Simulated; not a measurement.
# Screened interactions in MnS2 (1T sheet)

Wanted: the parameters of a Hubbard-Kanamori model for MnS2 (1T sheet).

Program: an electronic-structure code. Level of theory: non-magnetic LDA, then constrained RPA, plane waves, PAW. Results are calculated unless marked as measured.

### 1. The starting structure

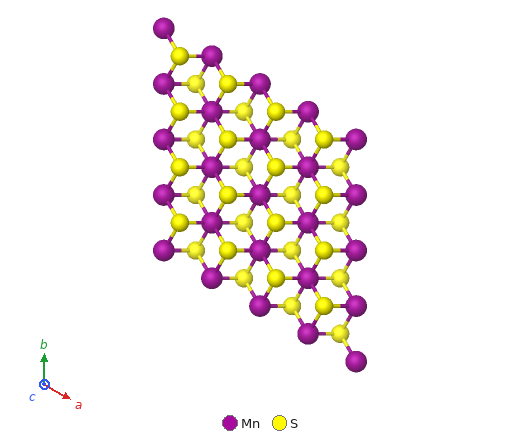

The cell as given, from above (manganese purple, sulfur yellow). 4×4×1 cells are drawn. Some periodic images of atoms are drawn too.

The cell holds 3 atoms: 1 Mn and 2 S. Its edges and angles: a = 2.984 Å, b = 2.984 Å, c = 29.382 Å, α = 90.0°, β = 90.0°, γ = 120.0°. Vacuum lies along c.

The structure was relaxed with LDA. The structure was generated from a model, not taken from a measurement. The runs that relaxed it are not among those shown. The program's search for lower electronic states was switched off, so nothing shows that the state found is the lowest. The default PAW set here is soft_2. Its files were made with PBE. The Coulomb interaction is cut off across the vacuum.

### 2. LDA bands and orbital weights

This step: DFT, LDA, plane waves, PAW.

Contents of input.yaml:

```yaml
crystal:
  lattice:
    - [0.0, 2.10986579, 2.10986579]
    - [2.10986579, -2.10986579, 0.0]
    - [16.96351674, 16.96351674, -16.96351674]
  atoms:
    - { symbol: Mn, position: [0.0, 0.0, 0.3197713847] }
    - { symbol: S, position: [0.3333333333, 0.6666666667, 0.3681045804] }
    - { symbol: S, position: [0.6666666667, 0.3333333333, 0.2714381889] }
  periodic: [true, true, false]
kpoints:
  mp_grid: { grid: [9, 9, 1] }
  band_path:
    path:
      - [0.0, 0.0, 0.0]
      - [0.5, 0.0, 0.0]
      - [0.33333333, 0.33333333, 0.0]
      - [0.0, 0.0, 0.0]
    npoints: 10
hamiltonian:
  xc: lda
scf:
  occupations: { method: gaussian, width: 0.08 }
  n_extra_bands: 19
  max_iter: 150
  lower_state_search: "off"
output:
  eigenvalues: true
  forces: true
  stress: true
  fatbands: true
  write_density: true
  write_potential: true
  elf: true
  volumetric_format: npy
```

Command:

```
$ dft run input.yaml --threads 8 --pin off --max-ram 14745MiB --backend cpu --events-out ev --progress --plain --runs-dir out
```

Numbers of over 12 decimals in the logs are rounded to 6 here.

The program printed:

```text
scf.n_extra_bands = 19 over 14 filled bands (N_el = 27.0): the run solves 33 bands
Engine: dft, aarch64-unknown-linux-gnu
Pseudopotentials: kind: paw
Pseudopotential: Mn, paw, valence charge 15, recommended cutoff 420 eV (normal), Mn.paw
Pseudopotential: S, paw, valence charge 6, recommended cutoff 420 eV (normal), S.paw
Functional definition: SPW92
  exchange = slater_x
  correlation = pw_c
Crystal: 3 atoms, lattice volume = 226.541 Å³
Basis set: ecut = 420 eV, 4311 PW (Γ)
Bands: 33, of which v1, the nominal top of the filled ones, is band 14 counted from 1 (13 counted from 0)
Symmetry: 12 space group operations
Space group: P-3m1 (ITA 164), of the structure as read, at distance tolerance 6.1e-5 Å
k-points: 12 of 81
Non-local potential: Mn, projectors of the file, l = 0: 3, l = 1: 2, l = 2: 3, l = 3: 1
Non-local potential: S, projectors of the file, l = 0: 2, l = 1: 2, l = 2: 2
PAW form: soft (Blöchl's): semilocal exchange-correlation on the pseudo side does not see the compensation charge
PAW frozen core: Mn, regenerated for the run's functional, and the local potential with it (the file was generated under x = pbe(κ = 0.804, μ = 0.219515), c = pbe(β = 0.066725))
PAW frozen core: S, regenerated for the run's functional, and the local potential with it (the file was generated under x = pbe(κ = 0.804, μ = 0.219515), c = pbe(β = 0.066725))
PAW one-centre angular grid: Mn, 590 points (default); XC on 64 Gauss nodes
PAW one-centre angular grid: S, 110 points (default); XC on 64 Gauss nodes
Initial density: superposition of atomic densities (neutral atoms: chi_scale 0, normalization atom), corrected by the library's trained network
Initial wavefunctions: pseudopotential atomic-orbital guess
Functional: x = slater, c = lda
SCF iter   1: F=—  HF=-5581.541834 eV  |F-HF|=—  |Δ(HF+E_count)|=         —  Δρ=9.46e-3  dr2=2.29e-1  ethr=1.77e-3  ⟨swp⟩=12.7  Hψ=3421  notcnv=0  defer=88
preconditioner: auto → LDOS  [insulator: Δε(μ)=0.100 eV  Ē_g=14.035 eV  σ=0.080 eV  W_gap=0.60  n_scr=16 (ndim 8)  ℏωp=10.8 eV  f_vac=0.769  D(μ)=5.53/eV (n_scr^D=18)  ε∞_Penn≈1.6  β→1.0]
SCF iter   2: F=—  HF=-5581.527533 eV  |F-HF|=—  |Δ(HF+E_count)|=   1.43e-2  Δρ=8.06e-3  dr2=9.69e-2  ethr=8.46e-4  ⟨swp⟩=2.6  Hψ=596  notcnv=0  defer=155
SCF iter   3: F=—  HF=-5581.518918 eV  |F-HF|=—  |Δ(HF+E_count)|=   8.61e-3  Δρ=4.08e-3  dr2=3.13e-2  ethr=3.59e-4  ⟨swp⟩=2.7  Hψ=347  notcnv=0  defer=155
SCF iter   4: F=—  HF=-5581.517855 eV  |F-HF|=—  |Δ(HF+E_count)|=   1.06e-3  Δρ=9.56e-4  dr2=2.95e-3  ethr=1.16e-4  ⟨swp⟩=1.8  Hψ=314  notcnv=0  defer=155
SCF iter   5: F=—  HF=-5581.519455 eV  |F-HF|=—  |Δ(HF+E_count)|=   1.60e-3  Δρ=4.84e-4  dr2=4.43e-4  ethr=1.09e-5  ⟨swp⟩=3.1  Hψ=456  notcnv=0  defer=155
SCF iter   6: F=—  HF=-5581.519682 eV  |F-HF|=—  |Δ(HF+E_count)|=   2.27e-4  Δρ=9.22e-5  dr2=4.00e-5  ethr=1.64e-6  ⟨swp⟩=3.0  Hψ=477  notcnv=0  defer=155
SCF iter   7: F=—  HF=-5581.519648 eV  |F-HF|=—  |Δ(HF+E_count)|=   3.37e-5  Δρ=5.63e-5  dr2=3.81e-6  ethr=1.48e-7  ⟨swp⟩=3.0  Hψ=520  notcnv=0  defer=155
SCF iter   8: F=—  HF=-5581.519649 eV  |F-HF|=—  |Δ(HF+E_count)|=   4.76e-7  Δρ=2.56e-5  dr2=1.76e-6  ethr=1.41e-8  ⟨swp⟩=3.2  Hψ=488  notcnv=0  defer=155
SCF iter   9: F=—  HF=-5581.519649 eV  |F-HF|=—  |Δ(HF+E_count)|=   4.58e-7  Δρ=7.11e-6  dr2=1.44e-7  ethr=6.50e-9  ⟨swp⟩=1.2  Hψ=275  notcnv=0  defer=155
SCF iter  10: F=-5581.519649 eV  HF=-5581.519649 eV  |F-HF|=2.19e-10  |Δ(HF+E_count)|=   6.22e-8  Δρ=1.10e-6  dr2=1.20e-9  ethr=3.70e-10  ⟨swp⟩=29.6  Hψ=4955  notcnv=0
SCF 1 converged in 10 iterations: F = -5581.519649 eV  dr2 = 1.20e-9
  greatest PAW one-centre occupation: 1.000 electrons in one spin orbital (limit 2), on the Mn atom at site 0 (counted from 0), in its partial waves of l = 1
NSCF: frozen V_eff on 31 k-points
WARN: The output density's exchange-correlation potential varies sharply where the density is thin. Do not read a vacuum level from v_tot or v_xc, or from such a field of the output density. On a cell that repeats whose density bears no net charge and no dipole along the vacuum's axis use v_es (v_loc + v_h of the components); under efield.dipole_correction with no amplitude use v_es + v_field, which holds any externa [...]
SCF converged after 10 iterations
Free energy (F): -5581.519649 eV
Harris-Foulkes:  -5581.519649 eV  (|F-HF|=2.19e-10)
Internal energy: -5581.498636 eV  (E = F + TS)
E sigma→0 (E₀):  -5581.509143 eV
Entropy (-TS):   -0.021014 eV (-7.005 meV/atom)
Fermi energy:    -5.348650 eV
--- Per-component energies (eV) ---
  E_band       = -698.296685
  E_kinetic    = 526.882064
  E_local      = -54797.402871  (includes V_loc(G=0)·N_el)
  E_nonlocal   = 301.865513
  E_hartree    = 26950.610775
  E_xc         = -308.424280
  E_vxc        = -324.684456  (∫ρ·V_xc dr)
  E_paw        = -2377.716889  (= ΣΔE_a)
  E_vpaw       = -306.176026  (= ΣTr[D̂ρ^β])
  E_aug_tail   = -0.000007  (compensation charges beyond the density's cutoff)
  E_ewald      = 24121.996712
  E_core_change = 0.690348  (= ΣΔE_core)
  E_smearing   = -0.021014  (= −TS)
  E_closure    = -0.000000  (closes the sum)
  Σ components = -5581.519649   (vs F -5581.519649, Δ=0.00e0)
--- Forces (eV/Å), atoms counted from 1 ---
  atom   1  Mn     0.00000000     0.00000000     0.00000000
  atom   2  S      0.00292441     0.00292441    -0.00292441
  atom   3  S     -0.00292441    -0.00292441     0.00292441
  max |Σ_I F_I| component: 0.00e0 eV/Å
--- 2D stress c σ (N/m, compression-positive) ---
        0.008220      -0.004110       0.004110
       -0.004110       0.008220       0.004110
        0.004110       0.004110       0.008220
  P = ½ c Tr σ = 0.0123 N/m
--- Band table (eV; the first three rows and the last of 12) ---
  k-point 0: bands = [... 10 lower, -6.6963, -6.6963, -6.5433, -4.6094, -4.6094, -2.2158, -2.2158, -0.6618 (-0.6632°), ... 15 higher]
  k-point 1: bands = [... 10 lower, -7.1869, -6.9186, -6.5966, -4.9795, -4.5447, -3.0181, -2.4386, -0.3921 (-0.3935°), ... 15 higher]
  k-point 2: bands = [... 10 lower, -7.4040, -7.1954, -6.7831, -5.2223, -4.6794, -3.8301, -2.7155, 0.3384 (0.3376°), ... 15 higher]
  k-point 11: bands = [... 10 lower, -8.9035, -8.9035, -5.6959, -5.3964, -5.3964, -3.5995, -3.5995, 1.0526, ... 15 higher]
  ° read free of the cell's end (the report's vacuum.weakly_bound_levels)
```

Wall time 2.5 s (8 threads of Arm Neoverse V2, shared host); peak memory 0.62 GiB.

The electronic bands at the labelled points (eV, zero at the Fermi level):

```csv
point,band 10,band 11,band 12,band 13,band 14,band 15,band 16,band 17
Γ,-2.88,-1.35,-1.35,-1.19,0.74,0.74,3.13,3.13
M,-3.79,-2.97,-1.92,-1.47,-0.17,0.26,2.57,2.67
K,-4.49,-3.55,-3.55,-0.35,-0.05,-0.05,1.75,1.75
Γ,-2.88,-1.35,-1.35,-1.19,0.74,0.74,3.13,3.13
```

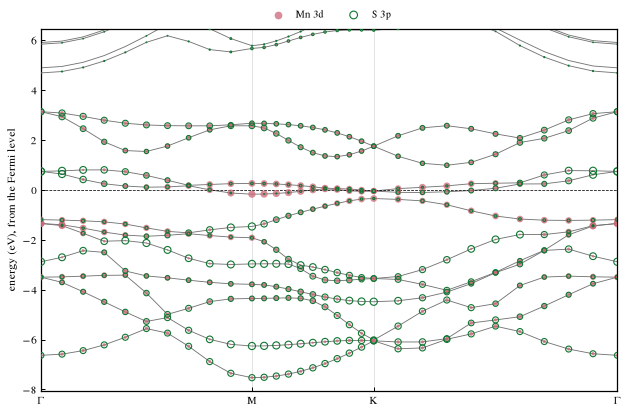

Electronic bands along the path; dots are coloured as in the legend, and their area grows with the weight.

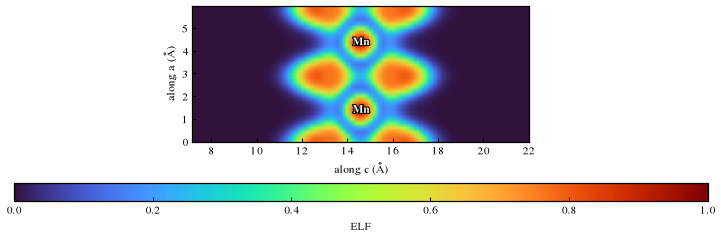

ELF in the ca plane at fractional y = 0.000, with atoms of Mn within 0.2 Å of it. It is the smooth field of the valence electrons, not physical close to the nuclei. The map starts off the cell's origin, so that atoms lie inside it. The far vacuum is left out of the map.

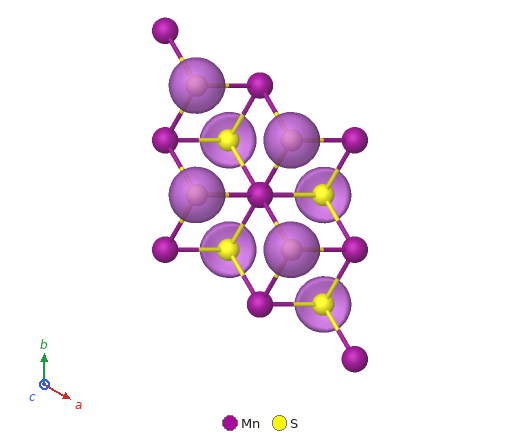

Surface of ELF = 0.85. 2×2×1 cells are drawn.

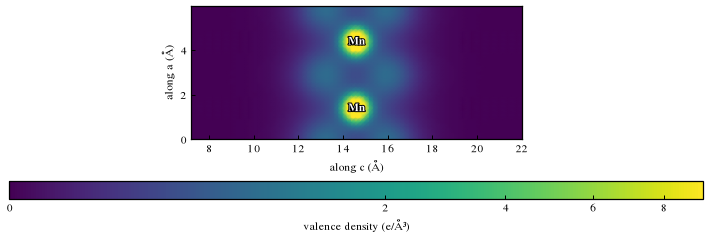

Valence density in the ca plane at fractional y = 0.000, with atoms of Mn within 0.2 Å of it. It is the smooth field of the valence electrons, not physical close to the nuclei. The map starts off the cell's origin, so that atoms lie inside it. The colour scale is stretched toward low values. The far vacuum is left out of the map.

### 3. Constrained RPA: Mn t2g + anion p, bands v8 to c1, 6×6×1 mesh, medium accuracy

Constrained RPA screens the interaction with every transition except those inside the target bands, which a later many-body model would treat itself.

This step: constrained RPA on LDA, plane waves, PAW.

input.yaml, the sections that differ from step 2:

```yaml
kpoints:
  mp_grid: { grid: [9, 9, 1] }
output:
  crpa:
    kmesh: [6, 6, 1]
    target_bands: [v8, c1]
    projections:
      - { species: Mn, l: d, shell: 3, orbitals: [dxz, dyz, dxy] }
      - { species: S, l: p, shell: 3 }
  local_orbitals:
    kmesh: [12, 12, 1]
    orbitals:
      - { species: Mn, l: d, shell: 3, orbitals: [dxz, dyz, dxy] }
      - { species: S, l: p, shell: 3 }
    window: { bands: [v8, c1] }
    seedname: lo
# crystal, hamiltonian, scf: as in step 2
```

The program printed:

```text
[...]
Crystal: 3 atoms, lattice volume = 226.541 Å³
Basis set: ecut = 420 eV, 4311 PW (Γ)
Bands: 33, of which v1, the nominal top of the filled ones, is band 14 counted from 1 (13 counted from 0)
Symmetry: 12 space group operations
[...]
k-points: 12 of 81
[...]
SCF iter   1: F=—  HF=-5581.541805 eV  |F-HF|=—  |Δ(HF+E_count)|=         —  Δρ=9.46e-3  dr2=2.29e-1  ethr=1.77e-3  ⟨swp⟩=12.7  Hψ=3421  notcnv=0  defer=88
[...]
SCF iter  10: F=-5581.519649 eV  HF=-5581.519649 eV  |F-HF|=2.00e-10  |Δ(HF+E_count)|=   6.08e-8  Δρ=8.97e-7  dr2=8.14e-10  ethr=3.70e-10  ⟨swp⟩=18.8  Hψ=3475  notcnv=0
SCF 1 converged in 10 iterations: F = -5581.519649 eV  dr2 = 8.14e-10
[...]
NSCF: frozen V_eff on 22 k-points
[...]
cRPA screening: q 1/36
cRPA screening: q 2/36
cRPA screening: q 6/36 (q-point 3)
cRPA screening: q 10/36 (q-point 4)
cRPA screening: q 12/36 (q-point 8)
cRPA screening: q 14/36 (q-point 9)
cRPA screening: q 18/36 (q-point 10)
cRPA screening: q 22/36 (q-point 11)
cRPA screening: q 26/36 (q-point 12)
cRPA screening: q 28/36 (q-point 15)
cRPA screening: q 30/36 (q-point 16)
cRPA screening: q 34/36 (q-point 17)
cRPA screening: q 36/36 (q-point 22)
SCF converged after 10 iterations
Free energy (F): -5581.519649 eV
[...]
Internal energy: -5581.498636 eV  (E = F + TS)
E sigma→0 (E₀):  -5581.509143 eV
Entropy (-TS):   -0.021014 eV (-7.005 meV/atom)
Fermi energy:    -5.348651 eV
[...]
--- Band table (eV; the first three rows and the last of 12) ---
  k-point 0: bands = [... 10 lower, -6.6963, -6.6963, -6.5433, -4.6094, -4.6094, -2.2158, -2.2158, -0.6618, ... 15 higher]
  k-point 1: bands = [... 10 lower, -7.1869, -6.9186, -6.5966, -4.9795, -4.5447, -3.0181, -2.4386, -0.3921, ... 15 higher]
  k-point 2: bands = [... 10 lower, -7.4040, -7.1954, -6.7831, -5.2223, -4.6794, -3.8301, -2.7155, 0.3384, ... 15 higher]
  k-point 11: bands = [... 10 lower, -8.9035, -8.9035, -5.6959, -5.3964, -5.3964, -3.5995, -3.5995, 1.0526, ... 15 higher]
  the weakly bound empty levels are not read free of the cell's end (no_gap_told)
--- cRPA (band scheme, projected local orbitals): target bands 7..15 (1-based), 9 Wannier function(s), 6×6×1 mesh, 30 bands' worth read of 35 solved, ecut_chi 136.0 eV, v(q+G=0) probe_charge, pair densities all_electron ---
  χ-basis size per q: N_G = 791..827
  window electrons = 15.0000, filled by tetrahedron_uncorrected; constrained ε̄⁻¹(q = 0, 0) head = 0.578867; min gauge Gram eig = 0.2599
  Kanamori averages over each shell's own Wannier functions (sites counted from 0, functions from 1):
  Each shell's averages of U are screened by what lies outside the whole window alone: parameters of one model of all the shells.
    Site 0, 3D, 3 of 5 d orbitals (Wannier functions 1, 2, 3; wannier90's mr 2, 3, 5):
      screened: U = 4.1946 eV, U' = 3.0826 eV, J = 0.5469 eV
      screened, to within: U = 8.7e-3 eV, U' = 8.7e-3 eV, J = 9.7e-4 eV
      bare: V = 19.9990 eV, V' = 18.5346 eV, J = 0.7231 eV
    Site 1, 3P, 3 of 3 p orbitals (Wannier functions 4, 5, 6; wannier90's mr 1, 2, 3):
      screened: U = 3.6662 eV, U' = 2.7999 eV, J = 0.3333 eV
      screened, to within: U = 6.8e-3 eV, U' = 6.8e-3 eV, J = 7.6e-4 eV
      bare: V = 11.6693 eV, V' = 9.9864 eV, J = 0.5510 eV
    Site 2, 3P, 3 of 3 p orbitals (Wannier functions 7, 8, 9; wannier90's mr 1, 2, 3):
      screened: U = 3.6662 eV, U' = 2.7999 eV, J = 0.3333 eV
      screened, to within: U = 6.8e-3 eV, U' = 6.8e-3 eV, J = 7.6e-4 eV
      bare: V = 11.6693 eV, V' = 9.9864 eV, J = 0.5510 eV
  Hermiticity witness max|P − P†| over intra, direct and exchange elements: 1.24e-14 eV (screened), 8.88e-16 eV (bare)
  Reality witness max|Im| over intra, direct and exchange elements: 3.42e-12 eV (screened), 1.22e-11 eV (bare)
```

Wall time 2.1 min (8 threads); peak memory 2.3 GiB.

Numbers from this step:

```yaml
u: 4.195 eV
u_prime_inter_orbital: 3.083 eV
j: 0.5469 eV
bare_v: 20.00 eV
bare_j: 0.7231 eV
stated_bound_on_u: 0.008632 eV
u_over_bare_v: 0.2097
electrons_in_the_window: 15.00
head_of_the_constrained_inverse_dielectric_matrix: 0.5789
least_eigenvalue_of_the_projection_s_overlap: 0.2599
target_functions: 9
bands_in_the_sums: 30
r_m_s_miss_of_the_model_bands: 0.002919 eV
width_of_the_target_bands: 8.334 eV
weight_of_the_projected_orbitals_in_the_window: 0.9535
```

On the Mn t2g shell, screening brings the on-site interaction from 20.0 eV down to U = 4.19 eV.

Kanamori averages over each shell's functions. Crpa shells, by row:

| site | element | shell | orbitals | U (eV) | U' (eV) | J (eV) | bare V (eV) | bare V' (eV) | bare J (eV) | bound on U (eV) |
| --- | --- | --- | --- | --- | --- | --- | --- | --- | --- | --- |
| 1 | Mn | 3D | 3 | 4.195 | 3.083 | 0.5469 | 20 | 18.53 | 0.7231 | 0.008632 |
| 2 | S | 3P | 3 | 3.666 | 2.8 | 0.3333 | 11.67 | 9.986 | 0.551 | 0.006777 |
| 3 | S | 3P | 3 | 3.666 | 2.8 | 0.3333 | 11.67 | 9.986 | 0.551 | 0.006777 |

Density-density elements U_iijj, eV. U matrix, by row:

```csv
orbital,Mn1 dxz,Mn1 dyz,Mn1 dxy,S2 pz,S2 px,S2 py,S3 pz,S3 px,S3 py
Mn1 dxz,4.195,3.083,3.083,1.651,2.111,1.612,2.111,1.651,1.612
Mn1 dyz,3.083,4.195,3.083,1.532,1.878,1.532,2.111,1.612,1.651
Mn1 dxy,3.083,3.083,4.195,1.612,2.111,1.651,1.878,1.532,1.532
S2 pz,1.651,1.532,1.612,3.666,2.8,2.8,1.477,1.561,1.396
S2 px,2.111,1.878,2.111,2.8,3.666,2.8,1.561,1.477,1.396
S2 py,1.612,1.532,1.651,2.8,2.8,3.666,1.396,1.396,1.325
S3 pz,2.111,2.111,1.878,1.477,1.561,1.396,3.666,2.8,2.8
S3 px,1.651,1.612,1.532,1.561,1.477,1.396,2.8,3.666,2.8
S3 py,1.612,1.651,1.532,1.396,1.396,1.325,2.8,2.8,3.666
```

Exchange elements U_ijji, eV. J matrix, by row:

```
orbital  Mn1 dxz  Mn1 dyz  Mn1 dxy  S2 pz  S2 px  S2 py  S3 pz  S3 px  S3 py
Mn1 dxz        -    0.547    0.547  0.029  0.146  0.006  0.146  0.029  0.006
Mn1 dyz    0.547        -    0.547  0.004  0.118  0.004  0.146  0.006  0.029
Mn1 dxy    0.547    0.547        -  0.006  0.146  0.029  0.118  0.004  0.004
  S2 pz    0.029    0.004    0.006      -  0.333  0.333  0.007  0.034  0.002
  S2 px    0.146    0.118    0.146  0.333      -  0.333  0.034  0.007  0.002
  S2 py    0.006    0.004    0.029  0.333  0.333      -  0.002  0.002  0.001
  S3 pz    0.146    0.146    0.118  0.007  0.034  0.002      -  0.333  0.333
  S3 px    0.029    0.006    0.004  0.034  0.007  0.002  0.333      -  0.333
  S3 py    0.006    0.029    0.004  0.002  0.002  0.001  0.333  0.333      -
```

Projected local orbitals of the target window. Electronic bands along the path, in eV, zero at the Fermi level; # counts the bands kept:

```
point     #4     #5     #6     #7     #8     #9
    Γ  -2.88  -1.35  -1.35  -1.19   0.74   0.74
    M  -3.79  -2.97  -1.92  -1.47  -0.17   0.26
    K  -4.49  -3.55  -3.55  -0.35  -0.05  -0.05
    Γ  -2.88  -1.35  -1.35  -1.19   0.74   0.74
```

The same for Kohn-Sham, solved directly:

```csv
point,#4,#5,#6,#7,#8,#9
Γ,-2.88,-1.35,-1.35,-1.19,0.74,0.74
M,-3.79,-2.97,-1.92,-1.47,-0.17,0.26
K,-4.49,-3.55,-3.55,-0.35,-0.05,-0.05
Γ,-2.88,-1.35,-1.35,-1.19,0.74,0.74
```

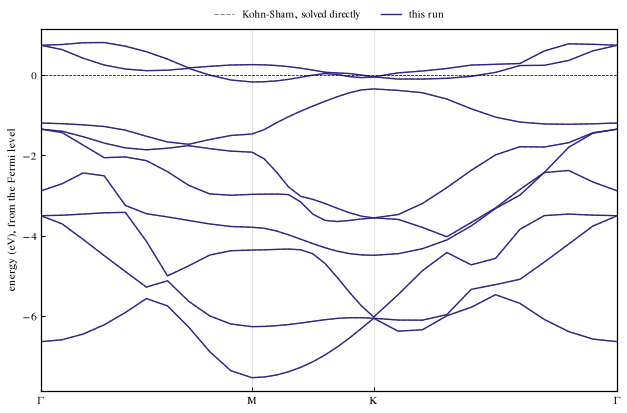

Electronic bands along the path; dashed: Kohn-Sham, solved directly.

Onsite levels, by row:

```csv
orbital,level less Fermi level (eV)
Mn1 dxz,-1.414
Mn1 dyz,-1.414
Mn1 dxy,-1.414
S2 pz,-3.614
S2 px,-3.614
S2 py,-3.614
S3 pz,-3.614
S3 px,-3.614
S3 py,-3.614
```

Largest distinct elements between sites. Hoppings, by row:

```
   from       to     cell  distance (Å)   t (eV)
Mn1 dyz    S2 py  -1 -1 0         2.233    0.893
  S3 py    S2 py   1 -1 0         4.465   0.7696
  S2 pz    S2 px  -1 -1 0         2.984    0.508
Mn1 dxy  Mn1 dxy   0 -1 0         2.984  -0.4495
  S3 px    S3 px  -1 -1 0         2.984   0.4248
  S3 px    S2 px    0 0 0         3.322   0.4074
  S2 py    S2 px    0 1 0         2.984  -0.2713
  S2 py    S2 py    1 1 0         2.984   -0.128
Mn1 dyz  Mn1 dyz   0 -1 0         2.984   0.1205
Mn1 dxz  Mn1 dyz    0 1 0         2.984  -0.1195
  S2 py  Mn1 dxz    1 2 0         3.727   0.1083
  S2 py    S2 pz    1 1 0         2.984   0.0941
```

(Part 1 of 2 ends here.)

[Paths, hosts, dates, memory and timing lines, banners, echoed tables and standing remarks are left out of the program output.]

[Logs are printed without paths, hosts, clocks, repeated set-up lines and the standing remarks that a program may print on its own settings, such as how far it seeks lower states.]

[Runs of the session that timed out or met a known fault of the program may be left out.]

[Hosts, paths, dates, database ids (printed as entryN), source tags and the programs' standing remarks are cut or masked in the printed files.]
